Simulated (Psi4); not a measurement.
Single-point calculation, with input and output: AuH₃O₂

- system: AuH₃O₂, SMILES [OH][Au-][OH2+]
- method: HF/def2-TZVPP, RHF, core potentials def2 (Psi4 1.11)

The geometry comes from this level: PBE0-D4/def2-TZVP.

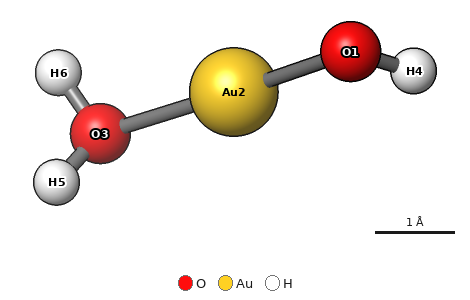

Figure 1. The structure as given in the input (ball-and-stick view, seen at a tilt; atoms are numbered from 1 in the order of the input). Sticks mark near contacts. Bond lengths as drawn: Au–O 1.94 to 2.13 Å and H–O 0.96 Å.

### Input (run.py)
```python
import psi4

psi4.set_memory('1600 MB')
psi4.set_num_threads(1)
psi4.set_output_file('psi4.out', False)

molecule = psi4.geometry("""
0 1
O     -1.831600    -1.437300    -0.639400
Au    -0.336400    -0.320300    -0.121600
O      1.245100     0.987600     0.437200
H     -1.515600    -2.345800    -0.627800
H      1.432300     1.617900    -0.266900
H      1.006100     1.498000     1.218400
symmetry c1
""")

psi4.set_options({
    'basis': 'def2-TZVPP',
    'scf_type': 'df',
    'damping_percentage': 30,
})

E = psi4.energy("scf")
print(f'scf energy: {E:.10f} Eh')
```

Command:
```bash
python run.py
```

### What the program printed
```
Psi4 1.11 release

   => Loading Basis Set <=

    Name: DEF2-TZVPP
    Role: ORBITAL
    Keyword: BASIS

    !!!  WARNING: ECP capability is in beta. Please check occupations closely.  !!!

         ---------------------------------------------------------
                                   SCF
                              RHF Reference
                        1 Threads,   1525 MiB Core
         ---------------------------------------------------------

  ==> Geometry <==

    Molecular point group: c1
    Full point group: C1

    Geometry (in Angstrom), charge = 0, multiplicity = 1:

       Center              X                  Y                   Z               Mass
    ------------   -----------------  -----------------  -----------------  -----------------
         O           -1.509543826682    -1.137682718147    -0.523618086784    15.994914619570
         AU          -0.014343826682    -0.020682718147    -0.005818086784   196.966568790000
         O            1.567156173318     1.287217281853     0.552981913216    15.994914619570
         H           -1.193543826682    -2.046182718147    -0.512018086784     1.007825032230
         H            1.754356173318     1.917517281853    -0.151118086784     1.007825032230
         H            1.328156173318     1.797617281853     1.334181913216     1.007825032230

  Running in c1 symmetry.

  Rotational constants: A =      6.96644  B =      0.11186  C =      0.11185 [cm^-1]
  Rotational constants: A = 208848.62911  B =   3353.37851  C =   3353.14398 [MHz]
  Nuclear repulsion =  116.109390397537823

  Charge       = 0
  Multiplicity = 1
  Electrons    = 38
  Nalpha       = 19
  Nbeta        = 19

  ==> Algorithm <==

  SCF Algorithm Type is DF.
  DIIS enabled.
  MOM disabled.
  Fractional occupation disabled.
  Guess Type is SAD.
  Energy threshold   = 1.00e-06
  Density threshold  = 1.00e-06
  Integral threshold = 1.00e-12

  ==> Primary Basis <==

  Basis Set: DEF2-TZVPP
    Blend: DEF2-TZVPP
    Number of shells: 56
    Number of basis functions: 160
    Number of Cartesian functions: 188
    Spherical Harmonics?: true
    Max angular momentum: 4

  Core potential: DEF2-TZVPP
    Number of shells: 4
    Number of ECP primitives: 14
    Number of ECP core electrons: 60
    Max angular momentum: 3

   => Loading Basis Set <=

    Name: (DEF2-TZVPP AUX)
    Role: JKFIT
    Keyword: DF_BASIS_SCF

  ==> Integral Setup <==

  DFHelper Memory: AOs need 0.089 GiB; user supplied 1.118 GiB.
  SCF_SUBTYPE=INCORE selected. In-core MEM_DF algorithm will be used.
  Using in-core AOs.

  ==> MemDFJK: Density-Fitted J/K Matrices <==

    J tasked:                   Yes
    K tasked:                   Yes
    wK tasked:                   No
    Memory [MiB]:              1144
    Algorithm:                 Core
    Schwarz Cutoff:           1E-12
    Mask sparsity (%):       8.0469
    Fitting Condition:        1E-10

   => Auxiliary Basis Set <=

  Basis Set: (DEF2-TZVPP AUX)
    Blend: DEF2-UNIVERSAL-JKFIT
    Number of shells: 119
    Number of basis functions: 455
    Number of Cartesian functions: 611
    Spherical Harmonics?: true
    Max angular momentum: 6

  Minimum eigenvalue in the overlap matrix is 1.4939751955E-03.
  Reciprocal condition number of the overlap matrix is 2.4379200906E-04.
    Using symmetric orthogonalization.

  ==> Pre-Iterations <==

  SCF Guess: Superposition of Atomic Densities via on-the-fly atomic UHF (no occupation information).

   -------------------------
    Irrep   Nso     Nmo
   -------------------------
     A        160     160
   -------------------------
    Total     160     160
   -------------------------

  ==> Iterations <==

                           Total Energy        Delta E     RMS |[F,P]|

   @DF-RHF iter SAD:  -285.18978334552708   -2.85190e+02   0.00000e+00
   @DF-RHF iter   1:  -286.04127944031342   -8.51496e-01   4.74022e-03 ADIIS/DIIS
   @DF-RHF iter   2:  -286.16031335737563   -1.19034e-01   4.09902e-03 ADIIS/DIIS/DAMP=30%
   @DF-RHF iter   3:  -285.63392822619562    5.26385e-01   8.63204e-04 ADIIS/DIIS/DAMP=30%
   @DF-RHF iter   4:  -286.17512232045533   -5.41194e-01   8.53745e-04 ADIIS/DIIS/DAMP=30%
   @DF-RHF iter   5:  -286.26941659999204   -9.42943e-02   4.20938e-04 ADIIS/DIIS/DAMP=30%
   @DF-RHF iter   6:  -286.23758719750833    3.18294e-02   1.10129e-04 ADIIS/DIIS/DAMP=30%
   @DF-RHF iter   7:  -286.33761329136507   -1.00026e-01   4.67713e-05 DIIS/DAMP=30%
   @DF-RHF iter   8:  -286.31738711407957    2.02262e-02   4.99481e-05 DIIS/DAMP=30%
   @DF-RHF iter   9:  -286.31616677361478    1.22034e-03   3.79938e-05 DIIS/DAMP=30%
   @DF-RHF iter  10:  -286.31582888356400    3.37890e-04   2.65617e-05 DIIS/DAMP=30%
   @DF-RHF iter  11:  -286.31587226749775   -4.33839e-05   1.34305e-05 DIIS/DAMP=30%
   @DF-RHF iter  12:  -286.31652572481210   -6.53457e-04   6.04636e-06 DIIS/DAMP=30%
   @DF-RHF iter  13:  -286.31825797665778   -1.73225e-03   6.88216e-06 DIIS/DAMP=30%
   @DF-RHF iter  14:  -286.31903990323883   -7.81927e-04   6.19127e-06 DIIS/DAMP=30%
   @DF-RHF iter  15:  -286.31960201736041   -5.62114e-04   3.71596e-06 DIIS/DAMP=30%
   @DF-RHF iter  16:  -286.31960221617561   -1.98815e-07   4.27303e-07 DIIS/DAMP=30%
  Energy and wave function converged.

  ==> Post-Iterations <==

    Orbital Energies [Eh]
    ---------------------

    Doubly Occupied:

       1A    -20.666886     2A    -20.479460     3A     -4.708264
       4A     -2.747574     5A     -2.737465     6A     -2.737253
       7A     -1.451760     8A     -1.220458     9A     -0.818698
      10A     -0.712550    11A     -0.635329    12A     -0.588566
      13A     -0.505977    14A     -0.485213    15A     -0.455540
      16A     -0.455521    17A     -0.429082    18A     -0.378842
      19A     -0.349952

    Virtual:

      20A      0.061486    21A      0.091872    22A      0.094808
      23A      0.145729    24A      0.170538    25A      0.187321
      26A      0.271816    27A      0.300946    28A      0.421033
      29A      0.421570    30A      0.466699    31A      0.478990
      32A      0.510332    33A      0.571699    34A      0.588772
      35A      0.604098    36A      0.608484    37A      0.634224
      38A      0.659248    39A      0.703646    40A      0.732934
      41A      0.734197    42A      0.793838    43A      0.830306
      44A      0.844962    45A      0.863136    46A      0.920897
      47A      0.971791    48A      0.992146    49A      1.034042
      50A      1.149035    51A      1.158160    52A      1.254469
      53A      1.311165    54A      1.358365    55A      1.381576
      56A      1.382788    57A      1.389877    58A      1.447632
      59A      1.464213    60A      1.472592    61A      1.534720
      62A      1.553707    63A      1.658076    64A      1.718033
      65A      1.777406    66A      1.783112    67A      1.901919
      68A      1.986193    69A      2.055628    70A      2.124176
      71A      2.136410    72A      2.156741    73A      2.188682
      74A      2.205429    75A      2.221519    76A      2.313989
      77A      2.424741    78A      2.531463    79A      2.643282
      80A      2.763798    81A      2.851742    82A      3.090416
      83A      3.111728    84A      3.225686    85A      3.305709
      86A      3.380979    87A      3.473988    88A      3.506350
      89A      3.519527    90A      3.566127    91A      3.580318
      92A      3.605365    93A      3.631170    94A      3.688721
      95A      3.754187    96A      3.777987    97A      3.850842
      98A      3.882921    99A      3.949200   100A      3.991872
     101A      4.017713   102A      4.040814   103A      4.046291
     104A      4.087783   105A      4.119185   106A      4.161662
     107A      4.229650   108A      4.351697   109A      4.353953
     110A      4.386006   111A      4.386732   112A      4.407047
     113A      4.473766   114A      4.569119   115A      4.580418
     116A      4.590844   117A      4.591349   118A      4.591490
     119A      4.593218   120A      4.622096   121A      4.651175
     122A      4.671764   123A      4.826251   124A      4.921756
     125A      5.001469   126A      5.019272   127A      5.092369
     128A      5.322801   129A      5.356611   130A      5.799979
     131A      5.870521   132A      5.975038   133A      5.980103
     134A      6.113071   135A      6.443610   136A      6.829831
     137A      6.892106   138A      6.961786   139A      6.990097
     140A      7.025507   141A      7.061580   142A      7.064229
     143A      7.089599   144A      7.155440   145A      7.191270
     146A      7.204724   147A      7.396508   148A      7.485316
     149A      7.731627   150A      7.770719   151A      7.806793
     152A      7.904544   153A      8.079195   154A     24.638238
     155A     24.797944   156A     31.603711   157A     44.765683
     158A     45.196683   159A     45.221226   160A    205.529892

    Final Occupation by Irrep:
              A
    DOCC [    19 ]
    NA   [    19 ]
    NB   [    19 ]

  @DF-RHF Final Energy:  -286.31960221617561

   => Energetics <=

    Nuclear Repulsion Energy =            116.1093903975378225
    One-Electron Energy =                -679.7291633347973629
    Two-Electron Energy =                 277.3001707210839299
    Total Energy =                       -286.3196022161756105

Computation Completed

Properties will be evaluated at   0.000000,   0.000000,   0.000000 [a0]

Properties computed using the SCF density matrix

 Multipole Moments:

 ------------------------------------------------------------------------------------
     Multipole            Electronic (a.u.)      Nuclear  (a.u.)        Total (a.u.)
 ------------------------------------------------------------------------------------

 L = 1.  Multiply by 2.5417464519 to convert [e a0] to [Debye]
 Dipole X            :         -1.9222946            3.9255934            2.0032989
 Dipole Y            :         -2.9220927            4.6718881            1.7497954
 Dipole Z            :         -0.7914261            1.5031122            0.7116860
 Magnitude           :                                                    2.7534501

 ------------------------------------------------------------------------------------

	total time  =          2 seconds =       0.03 minutes
```

### Standard output
```
scf energy: -286.3196022162 Eh
```

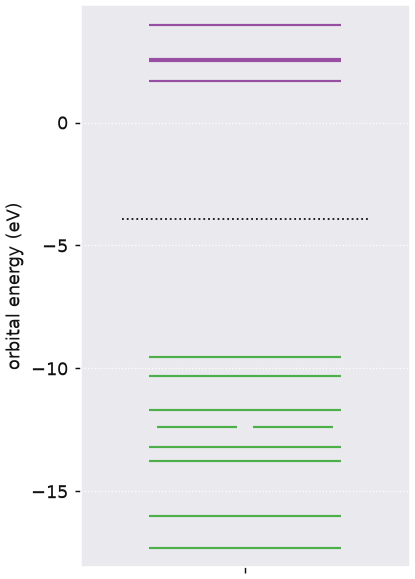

Figure 2. Orbital energies near the frontier; the dotted line parts filled from empty levels, and levels within 0.02 eV of each other stand side by side. Highest filled −9.52 eV, lowest empty 1.67 eV, 11.19 eV apart.

### Results in brief

```csv
quantity,value
outcome,converged
total energy,−286.319602 hartree
basis functions,160
HOMO,−9.52 eV
LUMO,1.67 eV
dipole moment,7.00 D
hardware,"1 thread of AMD EPYC (Zen 5), 16 GiB of memory available, shared host"
wall time,3.3 s
peak memory,0.29 GiB
```
